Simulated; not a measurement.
## Geometry relaxation of Si$_{2}$H$_{6}$F$_{2}$ (part 2 of 2)

The same run, continued: Si$_{2}$H$_{6}$F$_{2}$; RKS PBE0-D4/def2-SVP. The input holds or restrains some coordinates.

Geometry of the input (Å):
```
Si -0.8944  0.9036  0.1106
Si 0.7141  -1.0414  -0.2849
F  -1.8589  0.1054  1.1176
F  -1.6417  0.5880  -1.2792
H  -1.2677  2.2909  0.3208
H  1.9718  0.3086  0.6861
H  0.8330  0.8324  0.5796
H  -0.0717  -2.0966  -0.9939
H  1.4573  -0.3936  -1.3425
H  0.7581  -1.4974  1.0857
```

### Trajectory as extended XYZ, continued
```
10
Properties=species:S:1:pos:R:3:forces:R:3 step=7 energy=-21264.73944
Si   -1.0979    0.7806   -0.0044   -0.1452  -1.1333  -0.6343
Si    0.6688   -1.0293   -0.3647   -1.3788   0.3347  -0.4255
F    -1.8340    0.3766    1.3772   -0.0316   0.1004  -0.0304
F    -2.1947    0.6352   -1.1970    0.1667   0.0790   0.2292
H    -0.7105    2.2172    0.0719   -0.0692   0.0023  -0.0783
H     1.7209    0.3018    0.8470   -2.7333   1.8793  -0.2342
H     0.5929    0.7943    0.5872    4.1139  -1.3757   1.1617
H     0.2197   -2.1965   -1.2250    0.0354   0.0579   0.0352
H     1.7513   -0.3240   -1.1062    0.0214  -0.0200   0.0195
H     0.8833   -1.5560    1.0138    0.0207   0.0756  -0.0430
10
Properties=species:S:1:pos:R:3:forces:R:3 step=8 energy=-21264.74853
Si   -1.0961    0.7814   -0.0106   -0.1738  -1.1357  -0.6589
Si    0.6651   -1.0325   -0.3773   -1.3594   0.3818  -0.4437
F    -1.8018    0.4072    1.3954   -0.0451   0.0864  -0.0446
F    -2.2242    0.6213   -1.1736    0.2036   0.0675   0.2551
H    -0.7092    2.2193    0.0283   -0.0452   0.0011  -0.0789
H     1.7054    0.2837    0.8607   -2.7607   1.9378  -0.2002
H     0.5832    0.7954    0.6129    4.1366  -1.4190   1.1396
H     0.2392   -2.1953   -1.2523    0.0327   0.0493   0.0288
H     1.7676   -0.3190   -1.0843   -0.0045  -0.0218   0.0249
H     0.8707   -1.5615    1.0007    0.0157   0.0525  -0.0223
10
Properties=species:S:1:pos:R:3:forces:R:3 step=9 energy=-21264.76895
Si   -1.0791    0.7734   -0.0093   -0.5730  -1.0108  -0.6479
Si    0.6562   -1.0543   -0.4278   -1.3694   0.5861  -0.4169
F    -1.7303    0.5675    1.4726    0.1565   0.0315  -0.4787
F    -2.2942    0.5446   -1.0842    0.4010   0.0614   0.4318
H    -0.6947    2.2164   -0.1476    0.0106  -0.1867  -0.0142
H     1.6387    0.2119    0.9059   -2.7796   2.1930  -0.0131
H     0.5514    0.8199    0.7313    4.1510  -1.7048   0.9929
H     0.3202   -2.1926   -1.3641    0.0366   0.0472   0.0443
H     1.7939   -0.2791   -1.0201   -0.0756  -0.0476   0.0741
H     0.8378   -1.6078    0.9433    0.0420   0.0308   0.0279
10
Properties=species:S:1:pos:R:3:forces:R:3 step=10 energy=-21264.77988
Si   -1.0832    0.7737   -0.0128   -0.3228  -1.1865  -0.7933
Si    0.6472   -1.0569   -0.4390   -1.3719   0.6015  -0.3107
F    -1.7084    0.5850    1.4750    0.0196   0.0350  -0.2718
F    -2.3147    0.5454   -1.0618    0.3013   0.0650   0.3453
H    -0.6639    2.1951   -0.1822   -0.0123  -0.0346  -0.0121
H     1.6169    0.2054    0.9077   -2.8333   2.2305   0.0608
H     0.5299    0.8223    0.7648    4.2121  -1.7329   0.9185
H     0.3416   -2.1956   -1.3816    0.0190   0.0303   0.0323
H     1.7869   -0.2687   -1.0042   -0.0321  -0.0148   0.0407
H     0.8477   -1.6060    0.9338    0.0203   0.0065  -0.0097
10
Properties=species:S:1:pos:R:3:forces:R:3 step=11 energy=-21264.78705
Si   -1.0844    0.7659   -0.0080    0.0419  -1.2476  -0.8789
Si    0.6380   -1.0695   -0.4455   -1.4020   0.7026  -0.2370
F    -1.7126    0.6140    1.4738   -0.0682  -0.0014   0.0032
F    -2.3158    0.5470   -1.0408   -0.0029   0.0112   0.0853
H    -0.6373    2.1708   -0.2089    0.0117   0.0510   0.0008
H     1.5908    0.2028    0.9037   -2.8399   2.3393   0.1312
H     0.5175    0.8490    0.7895    4.2298  -1.8393   0.8907
H     0.3558   -2.1984   -1.3985    0.0071  -0.0257  -0.0078
H     1.7688   -0.2531   -0.9818    0.0238  -0.0054  -0.0149
H     0.8791   -1.6285    0.9164   -0.0014   0.0154   0.0274
10
Properties=species:S:1:pos:R:3:forces:R:3 step=12 energy=-21264.78802
Si   -1.0830    0.7606   -0.0027    0.1422  -1.1416  -0.9595
Si    0.6359   -1.0718   -0.4657   -1.3837   0.6466  -0.1226
F    -1.7170    0.6263    1.4770   -0.0439  -0.0353   0.0597
F    -2.3216    0.5531   -1.0242   -0.0879  -0.0136  -0.0028
H    -0.6231    2.1645   -0.2154   -0.0112  -0.0137   0.0208
H     1.5660    0.1940    0.9054   -2.8483   2.3986   0.2044
H     0.5055    0.8651    0.8188    4.2387  -1.8865   0.7914
H     0.3786   -2.2198   -1.4051   -0.0074   0.0260   0.0057
H     1.7781   -0.2638   -0.9961   -0.0103   0.0309   0.0196
H     0.8805   -1.6084    0.9079    0.0118  -0.0115  -0.0168
10
Properties=species:S:1:pos:R:3:forces:R:3 step=13 energy=-21264.79055
Si   -1.0757    0.7611   -0.0111    0.0313  -1.2413  -0.9136
Si    0.6319   -1.0820   -0.4734   -1.3217   0.7565  -0.1751
F    -1.6892    0.6211    1.4788   -0.0367  -0.0085   0.0251
F    -2.3402    0.5587   -1.0054   -0.0064   0.0066   0.0187
H    -0.6194    2.1676   -0.2298   -0.0069  -0.0500   0.0158
H     1.5330    0.1787    0.9216   -2.7918   2.5541   0.1306
H     0.5073    0.8993    0.8158    4.1627  -2.0343   0.8741
H     0.3949   -2.2311   -1.4174   -0.0101   0.0467   0.0282
H     1.7770   -0.2592   -0.9822   -0.0205  -0.0381   0.0102
H     0.8803   -1.6142    0.9031    0.0002   0.0083  -0.0141
10
Properties=species:S:1:pos:R:3:forces:R:3 step=14 energy=-21264.79324
Si   -1.0713    0.7562   -0.0158   -0.0966  -1.4036  -0.8912
Si    0.6370   -1.0863   -0.4779   -1.3795   0.8373  -0.1936
F    -1.6803    0.6017    1.4761    0.0007   0.0040  -0.0027
F    -2.3496    0.5708   -0.9989    0.0593   0.0156   0.0322
H    -0.6168    2.1622   -0.2210    0.0257   0.0129   0.0041
H     1.5028    0.1749    0.9387   -2.7320   2.7097   0.0434
H     0.5128    0.9387    0.8003    4.1170  -2.1547   0.9905
H     0.3909   -2.2332   -1.4169   -0.0077   0.0017   0.0098
H     1.7881   -0.2754   -0.9863    0.0050  -0.0310  -0.0011
H     0.8863   -1.6098    0.9016    0.0080   0.0080   0.0086
10
Properties=species:S:1:pos:R:3:forces:R:3 step=15 energy=-21264.80171
Si   -1.0415    0.7369   -0.0226   -0.8897  -2.0636  -1.2165
Si    0.6609   -1.1041   -0.5118   -1.5263   1.0058  -0.2982
F    -1.6378    0.5312    1.4698    0.1235   0.0333   0.0184
F    -2.3952    0.6265   -0.9548    0.7022   0.0674   0.3218
H    -0.5852    2.1357   -0.1938    0.1634   0.2465  -0.0224
H     1.3062    0.1538    1.0206   -2.2809   3.3443  -0.3763
H     0.5331    1.1077    0.7469    3.5808  -2.6026   1.4669
H     0.3957   -2.2663   -1.4201   -0.0234  -0.0183   0.0347
H     1.8383   -0.3451   -1.0174    0.0968   0.0207  -0.0475
H     0.9256   -1.5764    0.8830    0.0537  -0.0336   0.1192
10
Properties=species:S:1:pos:R:3:forces:R:3 step=16 energy=-21264.81594
Si   -1.0298    0.7299   -0.0211   -0.9164  -2.2026  -1.2844
Si    0.6698   -1.1105   -0.5219   -1.5424   1.0017  -0.3215
F    -1.6249    0.5192    1.4710    0.1167   0.0375   0.0271
F    -2.3942    0.6352   -0.9445    0.7604   0.0815   0.3557
H    -0.5623    2.1255   -0.1912    0.1792   0.2550  -0.0218
H     1.2256    0.1553    1.0388   -2.1136   3.5197  -0.4318
H     0.5256    1.1615    0.7557    3.3619  -2.7002   1.5164
H     0.3895   -2.2799   -1.4209   -0.0165   0.0372   0.0742
H     1.8482   -0.3606   -1.0385    0.1014   0.0185  -0.0395
H     0.9525   -1.5757    0.8725    0.0695  -0.0483   0.1255
10
Properties=species:S:1:pos:R:3:forces:R:3 step=17 energy=-21264.83770
Si   -1.0148    0.7191   -0.0178   -0.9694  -2.3419  -1.3822
Si    0.6786   -1.1235   -0.5315   -1.4857   0.9752  -0.2879
F    -1.6112    0.5102    1.4723    0.0859   0.0307   0.0807
F    -2.3961    0.6509   -0.9271    0.8747   0.0754   0.4041
H    -0.5250    2.1049   -0.1939    0.2069   0.2963  -0.0329
H     1.1276    0.1700    1.0408   -1.9467   3.7029  -0.4099
H     0.5051    1.2316    0.7799    3.0886  -2.7856   1.4551
H     0.3867   -2.2967   -1.4270   -0.0324   0.1122   0.1161
H     1.8570   -0.3779   -1.0516    0.1145   0.0283  -0.0637
H     0.9920   -1.5888    0.8558    0.0635  -0.0934   0.1205
10
Properties=species:S:1:pos:R:3:forces:R:3 step=18 energy=-21264.87509
Si   -1.0009    0.7078   -0.0098   -0.8736  -2.4889  -1.3591
Si    0.6948   -1.1317   -0.5271   -1.4838   0.9195  -0.2785
F    -1.6102    0.4979    1.4760    0.0846   0.0506   0.0273
F    -2.3759    0.6489   -0.9295    0.8406   0.0885   0.4383
H    -0.4961    2.0885   -0.1837    0.2301   0.3238  -0.0363
H     1.0478    0.2024    1.0359   -1.7920   3.8141  -0.3829
H     0.4861    1.3016    0.7935    2.8263  -2.7791   1.4057
H     0.3536   -2.2913   -1.4258   -0.0171   0.1498   0.1340
H     1.8701   -0.4000   -1.0732    0.1135   0.0324  -0.0490
H     1.0305   -1.6242    0.8437    0.0714  -0.1107   0.1005
10
Properties=species:S:1:pos:R:3:forces:R:3 step=19 energy=-21264.92065
Si   -0.9697    0.6928    0.0024   -0.9969  -2.4431  -1.4354
Si    0.7120   -1.1560   -0.5275   -1.2817   0.7504  -0.2553
F    -1.5869    0.4929    1.4817   -0.0488   0.0157   0.1768
F    -2.3760    0.6642   -0.8948    1.1385   0.0236   0.5561
H    -0.4290    2.0500   -0.1982    0.2092   0.4716  -0.1428
H     0.8941    0.2556    0.9961   -1.4747   3.7683  -0.1588
H     0.4335    1.4169    0.8484    2.3092  -2.8194   1.0025
H     0.3465   -2.3070   -1.4469   -0.0452   0.3538   0.2416
H     1.8845   -0.4269   -1.0727    0.1511   0.0791  -0.1207
H     1.0910   -1.6827    0.8113    0.0393  -0.2000   0.1359
10
Properties=species:S:1:pos:R:3:forces:R:3 step=20 energy=-21265.00541
Si   -0.9355    0.6689    0.0426   -0.3245  -1.9215  -1.1683
Si    0.7574   -1.1702   -0.4852   -1.2895   0.4879  -0.3391
F    -1.6048    0.5238    1.5054   -0.1359  -0.0080   0.1433
F    -2.2944    0.6076   -0.8956    0.6514  -0.0631   0.4245
H    -0.3686    2.0108   -0.2261    0.0452   0.4309  -0.2969
H     0.7263    0.3388    0.9531   -0.8125   3.2697   0.1946
H     0.3802    1.5463    0.8840    1.6549  -2.6918   0.6891
H     0.2511   -2.2323   -1.4611    0.0938   0.4357   0.3446
H     1.9045   -0.4441   -1.0881    0.1326   0.0745  -0.0441
H     1.1839   -1.8497    0.7709   -0.0155  -0.0142   0.0522
10
Properties=species:S:1:pos:R:3:forces:R:3 step=21 energy=-21265.04485
Si   -0.9248    0.6655    0.0587    0.2857  -1.1603  -1.0225
Si    0.7836   -1.1479   -0.5067   -1.3506   0.4567  -0.1416
F    -1.5895    0.6104    1.5357   -0.2476  -0.1223   0.0009
F    -2.2659    0.5013   -0.8687    0.2870  -0.0828   0.2563
H    -0.3916    2.0199   -0.3415    0.0033  -0.2120   0.0101
H     0.6765    0.2873    1.0018   -0.7086   3.4792  -0.0026
H     0.3871    1.5100    0.9389    1.5108  -2.6259   0.6854
H     0.1978   -2.1472   -1.4905    0.2083   0.2637   0.2719
H     1.9674   -0.4477   -1.0892   -0.0297   0.0209   0.0420
H     1.1594   -1.8516    0.7613    0.0414  -0.0171  -0.1000
10
Properties=species:S:1:pos:R:3:forces:R:3 step=22 energy=-21265.07110
Si   -0.8987    0.6925    0.0888    0.4308  -1.0353  -0.9214
Si    0.7469   -1.1707   -0.5004   -0.8574   0.7121   0.0588
F    -1.6211    0.6387    1.5447   -0.0119  -0.0420  -0.1941
F    -2.1771    0.3927   -0.8812    0.0152   0.0122   0.1732
H    -0.4057    2.0560   -0.3780   -0.1741  -0.4928   0.1209
H     0.7340    0.3401    0.9364   -1.1136   3.2858   0.4137
H     0.3715    1.5416    1.0241    1.6723  -2.5492   0.3155
H     0.1747   -2.1291   -1.5087    0.0437   0.1657   0.1115
H     1.9266   -0.4319   -1.0543   -0.0063  -0.1073   0.0020
H     1.1489   -1.9299    0.7285    0.0012   0.0508  -0.0799
10
Properties=species:S:1:pos:R:3:forces:R:3 step=23 energy=-21265.11194
Si   -0.8453    0.7270    0.1367   -0.2773  -0.6911  -0.7822
Si    0.7646   -1.1529   -0.4965   -0.5109   0.4961   0.0341
F    -1.6515    0.7219    1.5483   -0.0601  -0.0651  -0.0712
F    -2.0798    0.2499   -0.8306    0.1205  -0.0278   0.1498
H    -0.4285    2.0200   -0.4714    0.0303  -0.1199  -0.0576
H     0.5766    0.3514    0.9349   -0.0497   2.5991   0.4575
H     0.3923    1.5837    1.1080    0.8330  -2.3584   0.0940
H     0.1083   -2.0163   -1.5302   -0.0308   0.1091   0.0952
H     1.9800   -0.4942   -1.0630   -0.0194   0.0569   0.0061
H     1.1833   -1.9906    0.6636   -0.0355   0.0011   0.0743
10
Properties=species:S:1:pos:R:3:forces:R:3 step=24 energy=-21265.13399
Si   -0.8349    0.7300    0.1372   -0.0924  -0.7877  -0.6947
Si    0.7705   -1.1512   -0.5035   -0.5103   0.6207   0.2137
F    -1.6554    0.7249    1.5400   -0.0800  -0.0642  -0.0493
F    -2.0501    0.2036   -0.8291    0.0722   0.0051   0.1233
H    -0.4202    2.0007   -0.5053    0.0076  -0.0370  -0.0270
H     0.6211    0.3681    0.9165   -0.4513   2.5018   0.5296
H     0.3623    1.5730    1.1692    1.0334  -2.2265  -0.1218
H     0.0596   -1.9766   -1.5268    0.0189   0.0474   0.0561
H     1.9846   -0.4903   -1.0713   -0.0028  -0.0265  -0.0105
H     1.1625   -1.9823    0.6731    0.0046  -0.0331  -0.0195
10
Properties=species:S:1:pos:R:3:forces:R:3 step=25 energy=-21265.13894
Si   -0.8271    0.7449    0.1363   -0.0533  -0.8431  -0.4894
Si    0.7731   -1.1428   -0.4983   -0.4107   0.5810   0.2438
F    -1.6725    0.7184    1.5246   -0.0066   0.0077   0.0072
F    -2.0305    0.1799   -0.8182    0.0302   0.0082  -0.0451
H    -0.4179    2.0027   -0.5321    0.0065  -0.0337   0.0068
H     0.6273    0.3782    0.9202   -0.5544   2.3938   0.4945
H     0.3503    1.5723    1.2031    1.0124  -2.1238  -0.2000
H     0.0333   -1.9498   -1.5098   -0.0152   0.0134   0.0019
H     1.9902   -0.5067   -1.0862    0.0024  -0.0104  -0.0091
H     1.1737   -1.9970    0.6603   -0.0114   0.0070  -0.0105
10
Properties=species:S:1:pos:R:3:forces:R:3 step=26 energy=-21265.14006
Si   -0.8274    0.7420    0.1448   -0.0222  -0.7857  -0.5321
Si    0.7781   -1.1385   -0.4977   -0.4310   0.5542   0.2465
F    -1.6879    0.7208    1.5241    0.0485  -0.0015  -0.0143
F    -2.0166    0.1663   -0.8220    0.0134   0.0003  -0.0108
H    -0.4135    1.9914   -0.5322   -0.0086   0.0071  -0.0078
H     0.6318    0.3859    0.9173   -0.5800   2.3189   0.5208
H     0.3482    1.5765    1.2081    0.9810  -2.0929  -0.2004
H     0.0165   -1.9310   -1.5048    0.0034   0.0052   0.0052
H     1.9972   -0.5155   -1.0956   -0.0061   0.0003   0.0030
H     1.1735   -1.9979    0.6579    0.0015  -0.0059  -0.0102
10
Properties=species:S:1:pos:R:3:forces:R:3 step=27 energy=-21265.14028
Si   -0.8275    0.7448    0.1424    0.0339  -0.8063  -0.5391
Si    0.7766   -1.1390   -0.4940   -0.4193   0.5592   0.2274
F    -1.6773    0.7092    1.5263   -0.0203   0.0077   0.0050
F    -2.0140    0.1669   -0.8255   -0.0068   0.0100  -0.0038
H    -0.4190    1.9977   -0.5332   -0.0143  -0.0081  -0.0007
H     0.6303    0.3899    0.9161   -0.5551   2.3240   0.5068
H     0.3475    1.5812    1.2049    0.9873  -2.0932  -0.1982
H     0.0156   -1.9284   -1.5036   -0.0025   0.0023   0.0004
H     1.9969   -0.5183   -1.0911    0.0004   0.0005   0.0013
H     1.1708   -2.0041    0.6575   -0.0033   0.0038   0.0009
```

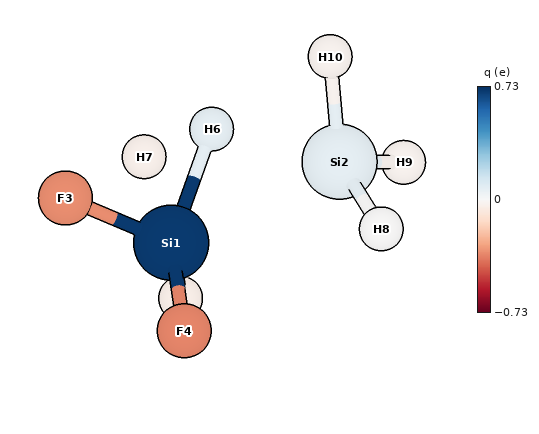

Mulliken charges, as the colour of each atom (ball-and-stick view, seen at a tilt; atoms are numbered from 1 in the order of the input). By element: Si +0.07 to +0.70, F −0.35 to −0.34 and H −0.04 to +0.07 e.

The PBE0-D4/def2-SVP run behind this (10 atoms in its input) took 30 s on 4 threads of Arm Neoverse V1. Command: `dft run in.yaml --threads 4 --pin off --events-out ev --progress --plain --max-ram 9574MiB`. The host was shared, so the time is rough. The program was a development build.
